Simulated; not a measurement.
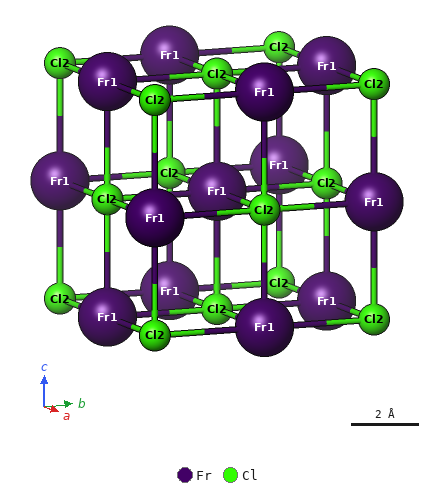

Fig. 1: The structure as given in the input (ball-and-stick view of the cell 4 times as large as that of the calculation, set on its symmetry axes, seen slightly off an axis; atoms are numbered from 1 in the order of the input). Near neighbours in the crystal (not all of them lie inside the picture): Fr has 6 Cl at 3.61 Å; Cl has 6 Fr at 3.61 Å.

**FrCl: single-point calculation**

FrCl (2 atoms in the cell), computed with DFT, PBE, plane waves, PAW, no spin polarisation.

The structure was built on a prototype by a generator; it need not be a known phase. Figures and captions count atoms from 1; the log counts them from 0 in places.

## What the program printed
```
Engine: dft, aarch64-unknown-linux-gnu
Pseudopotentials: kind: paw
Pseudopotential: Fr, paw, valence charge 19, recommended cutoff 480 eV (normal), Fr.paw
Pseudopotential: Cl, paw, valence charge 7, recommended cutoff 420 eV (normal), Cl.paw
Functional definition: PBE
  parameter kappa = 0.804
  parameter beta = 0.06672455060314922
  exchange = pbe_x(kappa = kappa, mu = beta*pi^2/3)
  correlation = pbe_c(beta = beta)
Crystal: 2 atoms, lattice volume = 94.426 Å³
Basis set: ecut = 600 eV, 3143 PW (Γ), exchange–correlation on 96×96×96 points (8 copies of the dense FFT grid, shifted against one another)
Bands: 17, of which v1, the nominal top of the filled ones, is band 13 counted from 1 (12 counted from 0)
Symmetry: 48 space group operations
Space group: Fm-3m (ITA 225), of the structure as read, at distance tolerance 4.6e-5 Å
k-points: 16 of 216
Non-local potential: Fr, projectors of the file, l = 0: 3, l = 1: 3, l = 2: 3, l = 3: 3
Non-local potential: Cl, projectors of the file, l = 0: 2, l = 1: 2, l = 2: 2
PAW form: soft (Blöchl's): semilocal exchange-correlation on the pseudo side does not see the compensation charge
PAW one-centre angular grid: Fr, 590 points (default); XC on 64 Gauss nodes
PAW one-centre angular grid: Cl, 110 points (default); XC on 64 Gauss nodes
Initial density: superposition of atomic densities (chi_scale 0.1, normalization cell, long waves kept (reshape's long-wave potential 0.00 eV rms))
Initial wavefunctions: pseudopotential atomic-orbital guess
Functional: x = pbe(κ = 0.804, μ = 0.2195149727645171), c = pbe(β = 0.06672455060314922)
SCF iter   1: F=—  HF=-15799.212476 eV  |F-HF|=—  |Δ(HF+E_count)|=         —  Δρ=4.91e-2  dr2=4.77e0  ethr=3.10e-3  ⟨swp⟩=6.4  Hψ=1586  notcnv=0
preconditioner: auto → none  [insulator: Δε(μ)=2.331 eV  Ē_g=10.812 eV  σ=0.001 eV  W_gap=1.00  n_scr=14 (ndim 8)  ℏωp=14.3 eV  f_vac=0.042  D(μ)=0.00/eV (n_scr^D=0)  ε∞_Penn≈2.7]
SCF iter   2: F=—  HF=-15797.597268 eV  |F-HF|=—  |Δ(HF+E_count)|=    1.62e0  Δρ=1.83e-2  dr2=5.00e-1  ethr=3.10e-3  ⟨swp⟩=4.6  Hψ=801  notcnv=0
SCF iter   3: F=—  HF=-15797.451330 eV  |F-HF|=—  |Δ(HF+E_count)|=   1.46e-1  Δρ=4.68e-3  dr2=2.56e-2  ethr=1.92e-3  ⟨swp⟩=2.4  Hψ=478  notcnv=0
SCF iter   4: F=—  HF=-15797.459019 eV  |F-HF|=—  |Δ(HF+E_count)|=   7.69e-3  Δρ=1.37e-3  dr2=1.31e-3  ethr=9.84e-5  ⟨swp⟩=2.8  Hψ=579  notcnv=0
SCF iter   5: F=—  HF=-15797.460961 eV  |F-HF|=—  |Δ(HF+E_count)|=   1.94e-3  Δρ=2.26e-4  dr2=5.33e-5  ethr=5.04e-6  ⟨swp⟩=3.1  Hψ=500  notcnv=0
SCF iter   6: F=—  HF=-15797.461049 eV  |F-HF|=—  |Δ(HF+E_count)|=   8.81e-5  Δρ=1.31e-5  dr2=8.43e-8  ethr=3.85e-10  ⟨swp⟩=9.4  Hψ=2227  notcnv=0
SCF iter   7: F=-15797.461050 eV  HF=-15797.461050 eV  |F-HF|=5.52e-9  |Δ(HF+E_count)|=   2.14e-7  Δρ=2.87e-6  dr2=1.02e-8  ethr=3.24e-10  ⟨swp⟩=6.8  Hψ=1825  notcnv=0
SCF 1 converged in 7 iterations: F = -15797.461050 eV  dr2 = 1.02e-8
  greatest PAW one-centre occupation: 0.994 electrons in one spin orbital (limit 2), on the Fr atom at site 0 (counted from 0), in its partial waves of l = 2
SCF converged after 7 iterations
Free energy (F): -15797.461050 eV
Harris-Foulkes:  -15797.461050 eV  (|F-HF|=5.52e-9)
Internal energy: -15797.461050 eV  (E = F + TS)
E sigma→0 (E₀):  -15797.461050 eV
Fermi energy:    4.370171 eV
--- Per-component energies (eV) ---
  E_band       = -539.909009
  E_kinetic    = 419.765092
  E_local      = -3128.302247  (includes V_loc(G=0)·N_el)
  E_nonlocal   = 390.069812
  E_hartree    = 1237.656469
  E_xc         = -692.817764
  E_vxc        = -291.191645  (∫ρ·V_xc dr)
  E_paw        = -11862.787874  (= ΣΔE_a)
  E_vpaw       = -405.566094  (= ΣTr[D̂ρ^β])
  E_aug_tail   = 0.000193  (compensation charges beyond the density's cutoff)
  E_ewald      = -2161.044730
  E_smearing   = -0.000000  (= −TS)
  E_closure    = 0.000000  (closes the sum)
  Σ components = -15797.461050   (vs F -15797.461050, Δ=0.00e0)
--- Forces (eV/Å), atoms counted from 1 ---
  atom   1  Fr     0.00000000     0.00000000     0.00000000
  atom   2  Cl    -0.00000000     0.00000000    -0.00000000
  max |Σ_I F_I| component: 9.85e-29 eV/Å
--- Stress (GPa, compression-positive) ---
        0.009916      -0.000000       0.000000
       -0.000000       0.009916      -0.000000
       -0.000000       0.000000       0.009916
  P = ⅓ Tr σ = 0.0099 GPa (0.099 kbar)
--- Band table (eV; the first three rows and the last of 16) ---
  k-point 0: bands = ["-47.8419", "-47.8419", "-47.8419", "-47.8393", "-47.8393", "-18.8524", "-9.7144", "-2.5461", "-2.5461", "-2.5461", "2.1351", "2.1351", "2.1351", "6.4815", "9.2440", "9.2440", "9.2440"]
  k-point 1: bands = ["-47.8419", "-47.8419", "-47.8419", "-47.8393", "-47.8393", "-18.8483", "-9.7219", "-2.5898", "-2.5484", "-2.5484", "1.9510", "2.0524", "2.0524", "7.0782", "9.0802", "9.5320", "9.5320"]
  k-point 2: bands = ["-47.8419", "-47.8419", "-47.8419", "-47.8393", "-47.8393", "-18.8401", "-9.7368", "-2.6763", "-2.5527", "-2.5527", "1.6557", "1.8956", "1.8956", "8.3271", "9.2250", "10.3041", "10.3041"]
  k-point 15: bands = ["-47.8419", "-47.8419", "-47.8419", "-47.8393", "-47.8393", "-18.8313", "-9.7160", "-2.9612", "-2.8165", "-2.6277", "1.8751", "2.2021", "2.2328", "8.3097", "9.7870", "9.8343", "10.9117"]
```

## File rho_z.tsv
```
# z_ang	rho[e/angstrom^3]
# format = dft-planar-average/11
# lattice	0.000000000	3.614266852	3.614266852
# lattice	3.614266852	0.000000000	3.614266852
# lattice	3.614266852	3.614266852	0.000000000
# sites	2
# site	87	3.614266852	3.614266852	3.614266852
# site	17	0.000000000	0.000000000	0.000000000
0.000000	2.181452e-1
0.106486	2.185675e-1
0.212973	2.189825e-1
0.319459	2.172348e-1
0.425945	2.110151e-1
0.532432	1.991209e-1
0.638918	1.822157e-1
0.745405	1.628119e-1
0.851891	1.442698e-1
0.958377	1.295608e-1
1.064864	1.205029e-1
1.171350	1.178534e-1
1.277836	1.220125e-1
1.384323	1.331703e-1
1.490809	1.516541e-1
1.597295	1.777033e-1
1.703782	2.112686e-1
1.810268	2.598057e-1
1.916754	3.396408e-1
2.023241	4.443578e-1
2.129727	5.283557e-1
2.236214	5.682926e-1
2.342700	6.078962e-1
2.449186	6.757029e-1
2.555673	7.145910e-1
2.662159	6.757029e-1
2.768645	6.078962e-1
2.875132	5.682926e-1
2.981618	5.283557e-1
3.088104	4.443578e-1
3.194591	3.396408e-1
3.301077	2.598057e-1
3.407563	2.112686e-1
3.514050	1.777033e-1
3.620536	1.516541e-1
3.727023	1.331703e-1
3.833509	1.220125e-1
3.939995	1.178534e-1
4.046482	1.205029e-1
4.152968	1.295608e-1
4.259454	1.442698e-1
4.365941	1.628119e-1
4.472427	1.822157e-1
4.578913	1.991209e-1
4.685400	2.110151e-1
4.791886	2.172348e-1
4.898372	2.189825e-1
5.004859	2.185675e-1
```

## File v_z.tsv
```
# z_ang	v_es[eV]	v_tot[eV]
# format = dft-planar-average/11
# xc	pbe
# density_cutoff_ev	3000
# datasets	Fr=:simpson_from_first_knot:soft	Cl=:simpson_from_first_knot:soft
# lattice	0.000000000	3.614266852	3.614266852
# lattice	3.614266852	0.000000000	3.614266852
# lattice	3.614266852	3.614266852	0.000000000
# sites	2
# site	87	3.614266852	3.614266852	3.614266852
# site	17	0.000000000	0.000000000	0.000000000
0.000000	3.561883e0	-3.623505e0
0.106486	3.617053e0	-3.553778e0
0.212973	3.778098e0	-3.350478e0
0.319459	4.035654e0	-3.027705e0
0.425945	4.375293e0	-2.608152e0
0.532432	4.779075e0	-2.119232e0
0.638918	5.217377e0	-1.598187e0
0.745405	5.645940e0	-1.094133e0
0.851891	6.002416e0	-6.748851e-1
0.958377	6.219652e0	-4.168077e-1
1.064864	6.245491e0	-3.774865e-1
1.171350	6.069011e0	-5.662381e-1
1.277836	5.707586e0	-9.667741e-1
1.384323	5.250062e0	-1.491084e0
1.490809	4.655995e0	-2.175864e0
1.597295	3.649479e0	-3.301408e0
1.703782	2.101822e0	-5.008153e0
1.810268	3.017355e-1	-7.012497e0
1.916754	-1.214700e0	-8.773658e0
2.023241	-2.049322e0	-9.878837e0
2.129727	-2.159141e0	-1.026196e1
2.236214	-1.798095e0	-1.015069e1
2.342700	-1.303495e0	-9.856472e0
2.449186	-9.277216e-1	-9.610409e0
2.555673	-7.919071e-1	-9.519579e0
2.662159	-9.277216e-1	-9.610409e0
2.768645	-1.303495e0	-9.856472e0
2.875132	-1.798095e0	-1.015069e1
2.981618	-2.159141e0	-1.026196e1
3.088104	-2.049322e0	-9.878837e0
3.194591	-1.214700e0	-8.773658e0
3.301077	3.017355e-1	-7.012497e0
3.407563	2.101822e0	-5.008153e0
3.514050	3.649479e0	-3.301408e0
3.620536	4.655995e0	-2.175864e0
3.727023	5.250062e0	-1.491084e0
3.833509	5.707586e0	-9.667741e-1
3.939995	6.069011e0	-5.662381e-1
4.046482	6.245491e0	-3.774865e-1
4.152968	6.219652e0	-4.168077e-1
4.259454	6.002416e0	-6.748851e-1
4.365941	5.645940e0	-1.094133e0
4.472427	5.217377e0	-1.598187e0
4.578913	4.779075e0	-2.119232e0
4.685400	4.375293e0	-2.608152e0
4.791886	4.035654e0	-3.027705e0
4.898372	3.778098e0	-3.350478e0
5.004859	3.617053e0	-3.553778e0
```

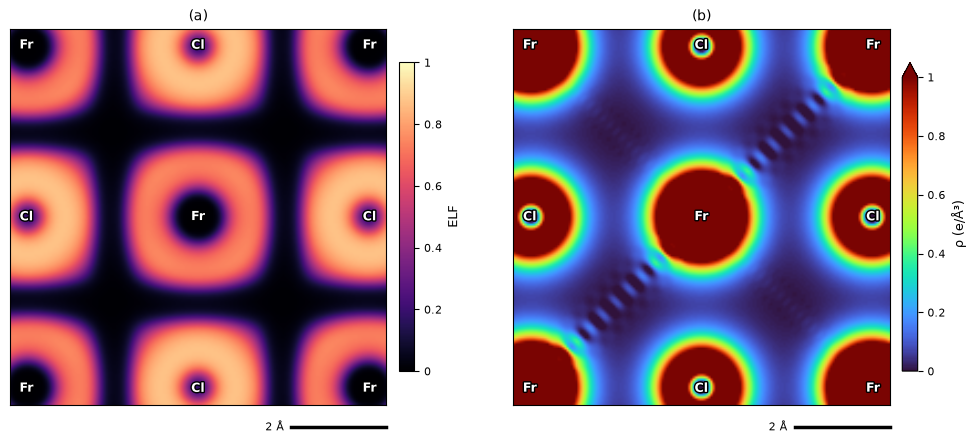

Fig. 2: (a) electron localisation function; (b) valence pseudo-density on the (010) plane of the conventional cell. The section cuts through Fr and Cl sites. Fr–Cl (3.61 Å): ρ at the midpoint is about 0.07 e/Å³; the ELF is about 0.05 at the midpoint, which marks a largely ionic contact. The density dies away to nearly zero in the voids. The strong features right at Fr lie inside the PAW spheres (semicore, d or f shells) and say nothing about bonding. The fields are those of the smooth PAW valence density.

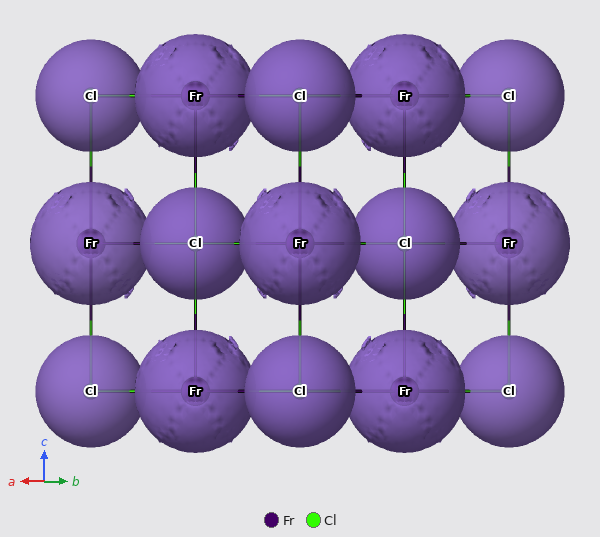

Fig. 3: Isosurface of the valence pseudo-density at 0.15 e/Å³ (purple), seen along [110]. Sticks mark near contacts. The outline is the cell set on symmetry axes. At this value the density breaks into separate islands; it holds about 90 % of the electrons treated as valence (semicore included). It is pinched off along the Fr–Cl (3.61 Å) contacts. On the grid the lowest density along these lines, outside the cores, is 0.07 e/Å³ (Fr–Cl, 3.61 Å).

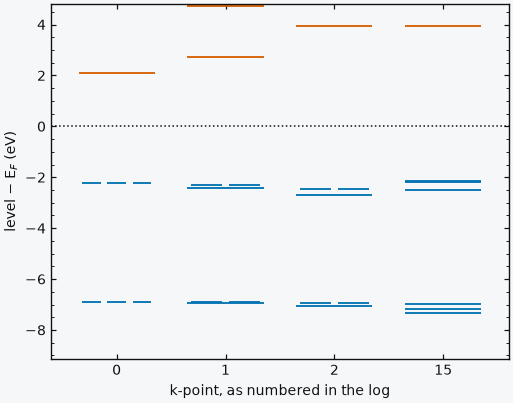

Fig. 4: Kohn–Sham levels near the Fermi level (dotted) at the few k-points that the log prints; levels within 0.02 eV of each other stand side by side. Among these points the highest filled and lowest empty levels are 4.25 eV apart; the gap on the full mesh, 4.22 eV, has an edge at a point that isn't printed.

The run was set up as follows.

## Input
```yaml
crystal:
  lattice:
    - [0.0, 3.6142668521, 3.6142668521]
    - [3.6142668521, 0.0, 3.6142668521]
    - [3.6142668521, 3.6142668521, 0.0]
  atoms:
    - { symbol: Fr, position: [0.5, 0.5, 0.5] }
    - { symbol: Cl, position: [0.0, 0.0, 0.0] }
basis:
  ecutwfc: 600
  ecutrho_ratio: 5
kpoints:
  mp_grid: { grid: [6, 6, 6] }
hamiltonian:
  xc: pbe
scf:
  occupations: { method: gaussian, width: 0.001 }
output:
  forces: true
  stress: true
  write_density: true
  write_potential: true
  elf: true
  volumetric_format: npy
```

Launch command:
```bash
dft run input.yaml --threads 2 --pin off --max-ram 3072MiB --backend cpu --events-out ev --progress --plain --runs-dir out
```

## Summary

| quantity | value |
| --- | --- |
| outcome | converged |
| space group (tolerance 0.01 Å) | Fm-3m (225) |
| electrons treated | 26 |
| free energy | −15797.4610 eV |
| Fermi energy | 4.370 eV |
| gap on the k-point mesh | 4.22 eV |
| pressure | 0.01 GPa |
| largest force (length of the vector) | under 0.001 eV/Å |
| hardware | 2 threads of Arm Neoverse V2, 24 GiB of memory available, shared host |
| wall time | 2.1 s (CPU time 4 s) |
| peak memory | 0.52 GiB |

## Remarks

Settings chosen away from the usual ones: scf.occupations.method = "gaussian", scf.occupations.width = 0.001. Spin–orbit coupling is left out, which matters for Fr.
